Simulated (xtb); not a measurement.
**CH₅O₂Si: geometry relaxation (part 1 of 4)**

CH₅O₂Si, multiplicity 2, SMILES C[Si](O)O, computed with GFN2-xTB, GBSA solvent n-hexane (xtb 6.7.1).

The input holds or restrains some coordinates. The geometry was optimised with GFN2-xTB.

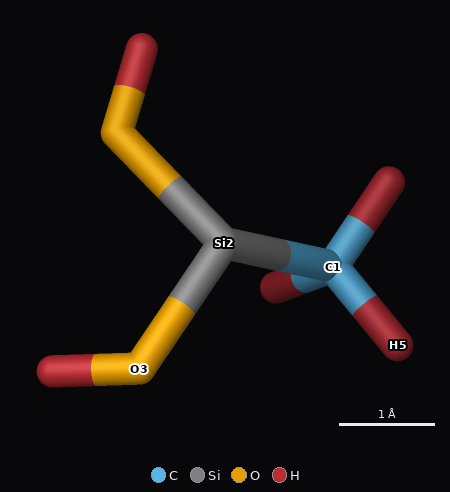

Fig. 1: The starting structure (stick view, seen at a tilt; atoms are numbered from 1 in the order of the input).

## Input file (geo.gen)
```
9 C
 C Si O H
   1  1     -0.73207000      0.48735000     -0.92583000
   2  2      0.83961000      0.10407000      0.08369000
   3  3      1.33837000     -1.42764000     -0.11890000
   4  3      0.51029000      0.19773000      1.69874000
   5  4     -0.56369000      0.33082000     -1.98509000
   6  4     -1.05855000      1.51333000     -0.78824000
   7  4     -1.54252000     -0.17082000     -0.61390000
   8  4      1.12794000     -2.08021000      0.55077000
   9  4      0.16913000      0.99896000      2.08177000
```

## File xcontrol
```
$opt
   exact rf
$constrain
   force constant=1
   angle: 5, 1, 6, 78.9
$end
```

Run as:
```bash
xtb geo.gen --gfn 2 --gbsa n-hexane --dipole --json --uhf 1 -o tight -I xcontrol -P 1 > out.txt
```

## Log
```
* xtb version 6.7.1
   ID    Z sym.   atoms
    1    6 C      1
    2   14 Si     2
    3    8 O      3, 4
    4    1 H      5-9
constraining angle 5 1 6 to   78.9000000°, actual value:  107.8847510°

           -------------------------------------------------
          |                Calculation Setup                |
           -------------------------------------------------

          program call               : xtb geo.gen --gfn 2 --gbsa n-hexane --dipole --json --uhf 1 -o tight -I xcontrol -P 1
          coordinate file            : geo.gen
          omp threads                :                     1

           -------------------------------------------------
          |                 G F N 2 - x T B                 |
           -------------------------------------------------

      * Hamiltonian:
        H0-scaling (s, p, d)           1.850000    2.230000    2.230000
        zeta-weighting                 0.500000
      * Dispersion:
        s8                             2.700000
        a1                             0.520000
        a2                             5.000000
        s9                             5.000000
      * Repulsion:
        kExp                           1.500000    1.000000
        rExp                           1.000000
      * Coulomb:
        alpha                          2.000000
        third order                    shell-resolved
        anisotropic                    true
        a3                             3.000000
        a5                             4.000000
        cn-shift                       1.200000
        cn-exp                         4.000000
        max-rad                        5.000000

      * Solvation model:               GBSA
        Solvent                        n-hexane
        Parameter file                 internal GFN2-xTB/GBSA
        Dielectric constant                1.8800E+00
        Reference state                gsolv [1 M gas/solution]
        Free energy shift                  4.6913E-03 Eh       2.9438E+00 kcal/mol
        Temperature                        2.9815E+02 K
        Density                            6.6000E-01 kg/L
        Solvent mass                       8.6180E+01 g/mol
        Interaction kernel             Still
        Born radius scaling (c1)           1.3505E+00
        Born radii integrator          GBOBC
        Born offset                        0.0000E+00 a0       0.0000E+00 AA
        H-bond correction              false
        Ion screening                  false
        Surface tension                    1.0000E-05 Eh       1.5569E+01 dyn/cm
        Grid points                               230 per atom

          ...................................................
          :                      SETUP                      :
          :.................................................:
          :  # basis functions                  27          :
          :  # atomic orbitals                  26          :
          :  # shells                           14          :
          :  # electrons                        25          :
          :  max. iterations                   250          :
          :  Hamiltonian                  GFN2-xTB          :
          :  restarted?                      false          :
          :  GBSA solvation                   true          :
          :  PC potential                    false          :
          :  electronic temp.          300.0000000     K    :
          :  accuracy                    1.0000000          :
          :  -> integral cutoff          0.2500000E+02      :
          :  -> integral neglect         0.1000000E-07      :
          :  -> SCF convergence          0.1000000E-05 Eh   :
          :  -> wf. convergence          0.1000000E-03 e    :
          :  Broyden damping             0.4000000          :
          :  net charge                          0          :
          :  unpaired electrons                  1          :
          ...................................................

 iter      E             dE          RMSdq      gap      omega  full diag
   1    -14.6919440 -0.146919E+02  0.510E+00    4.02       0.0  T
   2    -14.6954978 -0.355371E-02  0.299E+00    4.14       1.0  T
   3    -14.6958014 -0.303612E-03  0.692E-01    4.26       1.0  T
   4    -14.6970029 -0.120153E-02  0.567E-01    4.27       1.0  T
   5    -14.6974851 -0.482176E-03  0.208E-01    4.26       1.0  T
   6    -14.6975871 -0.102060E-03  0.107E-01    4.26       1.0  T
   7    -14.6975825  0.460161E-05  0.675E-02    4.26       1.0  T
   8    -14.6975972 -0.147109E-04  0.296E-02    4.26       1.1  T
   9    -14.6975999 -0.260483E-05  0.116E-02    4.26       2.9  T
  10    -14.6976004 -0.526952E-06  0.214E-03    4.26      15.6  T
  11    -14.6976004 -0.112377E-07  0.362E-04    4.26      92.1  T
  12    -14.6976004 -0.246809E-09  0.176E-04    4.26     189.0  T

   *** convergence criteria satisfied after 12 iterations ***

         #    Occupation            Energy/Eh            Energy/eV
      -------------------------------------------------------------
         1        2.0000           -0.7575715             -20.6146
       ...           ...                  ...                  ...
         7        2.0000           -0.4804863             -13.0747
         8        2.0000           -0.4726754             -12.8622
         9        2.0000           -0.4649384             -12.6516
        10        2.0000           -0.4642073             -12.6317
        11        2.0000           -0.4569500             -12.4342
        12        2.0000           -0.4207364             -11.4488
        13        1.0000           -0.2799230              -7.6171 (HOMO)
        14                         -0.1234180              -3.3584 (LUMO)
        15                         -0.1038340              -2.8255
        16                         -0.0298348              -0.8118
        17                          0.0574049               1.5621
        18                          0.0689407               1.8760
       ...                                ...                  ...
        26                          0.8105527              22.0563
      -------------------------------------------------------------
                  HL-Gap            0.1565050 Eh            4.2587 eV
             Fermi-level           -0.2760001 Eh           -7.5103 eV

 SCC (total)                   0 d,  0 h,  0 min,  0.004 sec
 SCC setup                      ...        0 min,  0.000 sec (  5.124%)
 Dispersion                     ...        0 min,  0.000 sec (  0.839%)
 classical contributions        ...        0 min,  0.000 sec (  0.186%)
 integral evaluation            ...        0 min,  0.001 sec ( 12.673%)
 iterations                     ...        0 min,  0.002 sec ( 55.903%)
 molecular gradient             ...        0 min,  0.001 sec ( 23.293%)
 printout                       ...        0 min,  0.000 sec (  1.643%)

         :::::::::::::::::::::::::::::::::::::::::::::::::::::
         ::                     SUMMARY                     ::
         :::::::::::::::::::::::::::::::::::::::::::::::::::::
         :: total energy             -14.318527067855 Eh    ::
         :: w/o Gsasa/hb/shift       -14.316391043685 Eh    ::
         :: gradient norm              1.059785408161 Eh/a0 ::
         :: HOMO-LUMO gap              4.258719074619 eV    ::
         ::.................................................::
         :: SCC energy               -14.697597581465 Eh    ::
         :: -> isotropic ES            0.060532766940 Eh    ::
         :: -> anisotropic ES         -0.000622973813 Eh    ::
         :: -> anisotropic XC          0.001660500686 Eh    ::
         :: -> dispersion             -0.004228304767 Eh    ::
         :: -> Gsolv                  -0.003520735442 Eh    ::
         ::    -> Gelec               -0.001384711272 Eh    ::
         ::    -> Gsasa               -0.006827312638 Eh    ::
         ::    -> Ghb                  0.000000000000 Eh    ::
         ::    -> Gshift               0.004691288468 Eh    ::
         :: repulsion energy           0.123156609153 Eh    ::
         :: add. restraining           0.255913904457 Eh    ::
         :: total charge               0.000000000000 e     ::
         :::::::::::::::::::::::::::::::::::::::::::::::::::::

      -----------------------------------------------------------
     |                   =====================                   |
     |                        A N C O P T                        |
     |                   =====================                   |
     |               Approximate Normal Coordinate               |
     |                Rational Function Optimizer                |
      -----------------------------------------------------------

          ...................................................
          :                      SETUP                      :
          :.................................................:
          :   optimization level             tight          :
          :   max. optcycles                   200          :
          :   ANC micro-cycles                  20          :
          :   degrees of freedom                21          :
          :.................................................:
          :   RF solver                   davidson          :
          :   write xtbopt.log                true          :
          :   linear?                        false          :
          :   energy convergence         0.1000000E-05 Eh   :
          :   grad. convergence          0.8000000E-03 Eh/α :
          :   maximum RF displ.          1.0000000          :
          :   Hlow (freq-cutoff)         0.1000000E-01      :
          :   Hmax (freq-cutoff)         5.0000000          :
          :   S6 in model hess.         20.0000000          :
          ...................................................

generating ANC from exact Hessian ...
Using Lindh-Hessian (1995)
 Shifting diagonal of input Hessian by   0.62965162374016237
 Lowest  eigenvalues of input Hessian
    0.010000    0.500853    0.000000    0.000000    0.000000    0.000000
    0.000000    0.000000    0.644636    0.646846    0.672339    0.684806
    0.699238    0.711688    0.724850    0.854180    0.862265    0.932335
 Highest eigenvalues
    1.412316    1.721461    1.821871    2.269227    2.473773    4.040310

........................................................................
.............................. CYCLE    1 ..............................
........................................................................

 iter      E             dE          RMSdq      gap      omega  full diag
   1    -14.6976004 -0.146976E+02  0.900E-05    4.26       0.0  T
   2    -14.6976004 -0.257732E-10  0.409E-05    4.26     815.9  T
   3    -14.6976004 -0.560441E-11  0.278E-05    4.26    1197.9  T
     SCC iter.                  ...        0 min,  0.001 sec
     gradient                   ...        0 min,  0.001 sec
 * total energy  :   -14.3185271 Eh     change       -0.4025935E-10 Eh
   gradient norm :     1.0597854 Eh/α   predicted     0.0000000E+00 (-100.00%)
   displ. norm   :     0.3264252 α      lambda       -0.3062033E+00
   maximum displ.:     0.2335882 α      in ANC's #21, #14, #13, ...

........................................................................
.............................. CYCLE    2 ..............................
........................................................................

 iter      E             dE          RMSdq      gap      omega  full diag
   1    -14.6930687 -0.146931E+02  0.631E-01    4.34       0.0  T
   2    -14.6931333 -0.646103E-04  0.383E-01    4.34       1.0  T
   3    -14.6931189  0.144824E-04  0.105E-01    4.34       1.0  T
   4    -14.6931547 -0.358383E-04  0.544E-02    4.33       1.0  T
   5    -14.6931546  0.132852E-06  0.188E-02    4.33       1.8  T
   6    -14.6931551 -0.524670E-06  0.691E-03    4.33       4.8  T
   7    -14.6931551 -0.242450E-07  0.286E-03    4.33      11.6  T
   8    -14.6931551 -0.150062E-08  0.106E-03    4.33      31.3  T
   9    -14.6931551 -0.254385E-09  0.393E-04    4.33      84.8  T
  10    -14.6931551 -0.770601E-10  0.738E-05    4.33     451.8  T
     SCC iter.                  ...        0 min,  0.002 sec
     gradient                   ...        0 min,  0.001 sec
 * total energy  :   -14.5231947 Eh     change       -0.2046676E+00 Eh
   gradient norm :     0.3351218 Eh/α   predicted    -0.1694151E+00 ( -17.22%)
   displ. norm   :     0.2034300 α      lambda       -0.5669345E-01
   maximum displ.:     0.1464987 α      in ANC's #14, #21, #13, ...

........................................................................
.............................. CYCLE    3 ..............................
........................................................................

 iter      E             dE          RMSdq      gap      omega  full diag
   1    -14.6848418 -0.146848E+02  0.353E-01    4.39       0.0  T
   2    -14.6849104 -0.685752E-04  0.231E-01    4.38       1.0  T
   3    -14.6849159 -0.550943E-05  0.720E-02    4.38       1.0  T
   4    -14.6849194 -0.345998E-05  0.273E-02    4.38       1.2  T
   5    -14.6849201 -0.749540E-06  0.163E-02    4.38       2.0  T
   6    -14.6849203 -0.142646E-06  0.777E-03    4.38       4.3  T
   7    -14.6849203 -0.718751E-08  0.176E-03    4.38      19.0  T
   8    -14.6849203 -0.159081E-08  0.638E-04    4.38      52.2  T
   9    -14.6849203 -0.174346E-09  0.258E-04    4.38     129.4  T
     SCC iter.                  ...        0 min,  0.001 sec
     gradient                   ...        0 min,  0.001 sec
 * total energy  :   -14.5525448 Eh     change       -0.2935009E-01 Eh
   gradient norm :     0.0221883 Eh/α   predicted    -0.2951982E-01 (   0.58%)
   displ. norm   :     0.2306365 α      lambda       -0.1097595E-02
   maximum displ.:     0.2293058 α      in ANC's #1, #14, #15, ...

........................................................................
.............................. CYCLE    4 ..............................
........................................................................

 iter      E             dE          RMSdq      gap      omega  full diag
   1    -14.6780913 -0.146781E+02  0.475E-01    4.42       0.0  T
   2    -14.6781165 -0.252036E-04  0.277E-01    4.42       1.0  T
   3    -14.6781181 -0.157824E-05  0.751E-02    4.42       1.0  T
   4    -14.6781223 -0.422242E-05  0.515E-02    4.42       1.0  T
   5    -14.6781251 -0.280546E-05  0.292E-02    4.42       1.1  T
   6    -14.6781253 -0.236804E-06  0.758E-03    4.42       4.4  T
   7    -14.6781254 -0.194368E-07  0.175E-03    4.42      19.1  T
   8    -14.6781254 -0.191389E-08  0.328E-04    4.42     101.6  T
   9    -14.6781254 -0.666631E-10  0.946E-05    4.42     352.2  T
     SCC iter.                  ...        0 min,  0.001 sec
     gradient                   ...        0 min,  0.001 sec
 * total energy  :   -14.5491229 Eh     change        0.3421862E-02 Eh
   gradient norm :     0.0804890 Eh/α   predicted    -0.5779889E-03 (-116.89%)
   displ. norm   :     0.1918376 α      lambda       -0.8218419E-02
   maximum displ.:     0.1902009 α      in ANC's #1, #15, #13, ...

........................................................................
.............................. CYCLE    5 ..............................
........................................................................

 iter      E             dE          RMSdq      gap      omega  full diag
   1    -14.6803162 -0.146803E+02  0.416E-01    4.40       0.0  T
   2    -14.6803272 -0.110060E-04  0.241E-01    4.40       1.0  T
   3    -14.6803292 -0.199555E-05  0.398E-02    4.40       1.0  T
   4    -14.6803300 -0.878183E-06  0.295E-02    4.40       1.1  T
   5    -14.6803310 -0.929592E-06  0.153E-02    4.40       2.2  T
   6    -14.6803310 -0.492119E-07  0.613E-03    4.39       5.4  T
   7    -14.6803310 -0.506817E-08  0.157E-03    4.39      21.2  T
   8    -14.6803310 -0.193811E-08  0.261E-04    4.39     127.5  T
   9    -14.6803310 -0.401155E-10  0.115E-04    4.39     290.7  T
     SCC iter.                  ...        0 min,  0.002 sec
     gradient                   ...        0 min,  0.001 sec
 * total energy  :   -14.5532834 Eh     change       -0.4160516E-02 Eh
   gradient norm :     0.0113434 Eh/α   predicted    -0.4260437E-02 (   2.40%)
   displ. norm   :     0.0209980 α      lambda       -0.2020095E-03
   maximum displ.:     0.0093771 α      in ANC's #13, #9, #8, ...

........................................................................
.............................. CYCLE    6 ..............................
........................................................................
```

Cost: the xtb run behind this (9 atoms in its input) took 0.09 s of wall time on one thread of Arm Neoverse V1. The host was shared, so the time is rough.
